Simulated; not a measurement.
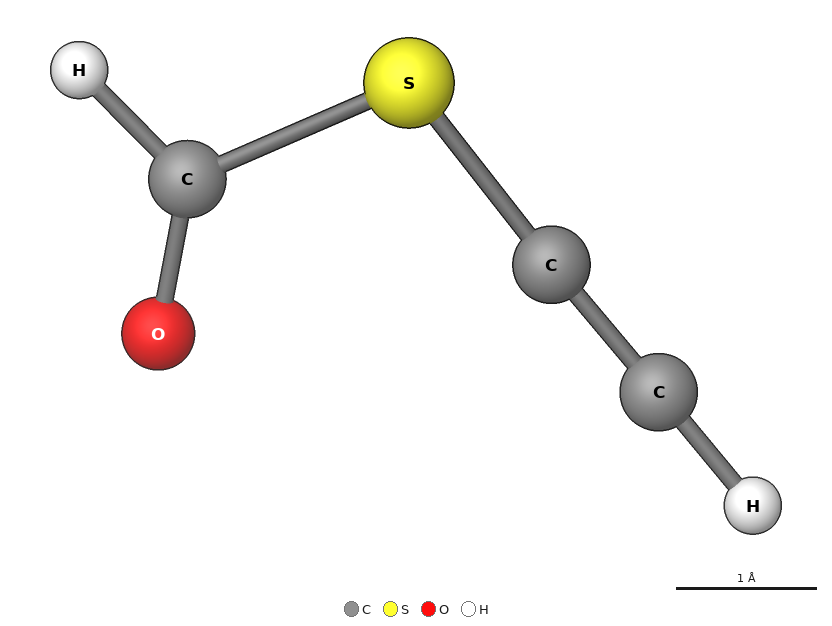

The picture shows the input geometry.

Input:

```yaml
crystal:
  periodic: [false, false, false]
  atoms:
    - {symbol: C, position_ang: [-1.816902, -0.653707, 0.744562]}
    - {symbol: C, position_ang: [-0.704270, -0.201591, 0.807591]}
    - {symbol: S, position_ang: [0.835444, 0.430888, 0.954956]}
    - {symbol: C, position_ang: [1.380389, 0.453596, -0.749948]}
    - {symbol: O, position_ang: [0.759951, 0.097027, -1.697843]}
    - {symbol: H, position_ang: [-2.801185, -1.054536, 0.681047]}
    - {symbol: H, position_ang: [2.407774, 0.860224, -0.786065]}
basis:
  gaussian: {orbitals: def2-SVP}
magnetization: {spin_polarized: true, initial_magnetization: 0}
hamiltonian: {xc: {name: revPBE}}
md: {timestep: 2 fs, n_steps: 30, ensemble: nvt_langevin, temperature: 1000, initial_velocities: maxwell_boltzmann, friction: 0.01, seed: 65}
```

It was started with:

```sh
dft run in.yaml --threads 2 --pin off --events-out ev --progress --plain --max-ram 4352MiB
```

Result (its end):

```
mean field -16012.55801549 eV, -588.4506533675 hartree, gradient 6.9e-6 eV, S^2 0.000000; 1 other end points of the search recorded, 0 dependent functions left out
the calculation of the forces begins
reference -16012.55804605 eV, -588.4506544908 hartree; 22, 22 occupied and 62, 62 virtual orbitals, 938 factors
md step    30: t =    60.00 fs  T =   819.0 K  F+E_penalty+E_count = -16012.55801549 eV  E_kin = 0.741029 eV  (33 SCF iters)
Total energy: -16012.55804605 eV, -588.4506544908 hartree
Atom 0 at    -1.750816    -0.719261     0.595685 Å, force    -4.441687    -1.242514    -0.497424 eV/Å
Atom 1 at    -0.639359    -0.304371     0.665826 Å, force     3.611519     0.665161     0.664323 eV/Å
Atom 2 at     0.960858     0.100014     0.926044 Å, force     0.274591     0.998197    -0.866970 eV/Å
Atom 3 at     1.225934     0.865657    -0.819742 Å, force     1.311640    -0.594175    -0.732410 eV/Å
Atom 4 at     0.747942     0.453583    -1.854527 Å, force    -0.084070     0.669630     1.239129 eV/Å
Atom 5 at    -2.799734    -0.947056     0.463266 Å, force     0.029944    -0.123472     0.079771 eV/Å
Atom 6 at     2.087913     1.628270    -0.780958 Å, force    -0.701938    -0.372826     0.113580 eV/Å
Dipole moment:     0.101915     0.172832     0.131539 e Å
```

Self-consistency was reached.

Cost: the run behind this (7 atoms in its input) took 32 s of wall time on 2 threads of AMD EPYC 9R45. The host was shared with other jobs. The program was a development build.
